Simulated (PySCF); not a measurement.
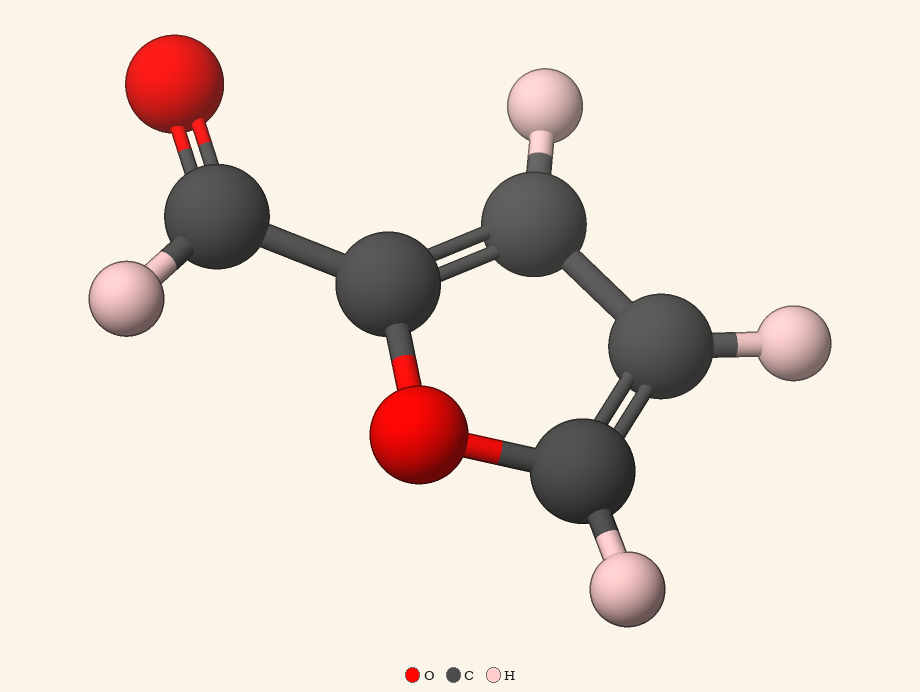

The picture comes from a calculation with PySCF.

What does the picture show?

The molecule is C5H4O2. As SMILES it reads `O=Cc1ccco1`. Independent rings (smallest set): 1 of 5 members, 1 of them aromatic. Among its groups: aldehyde. This geometry has Cs symmetry. All atoms lie on one plane. Coordination: 5 C trigonal planar; 1 O bent.

The PBE0-D3(BJ)/def2-SVP geometry optimisation behind this (11 atoms in its input) took 33 s (wall time) on one thread (processor not recorded).
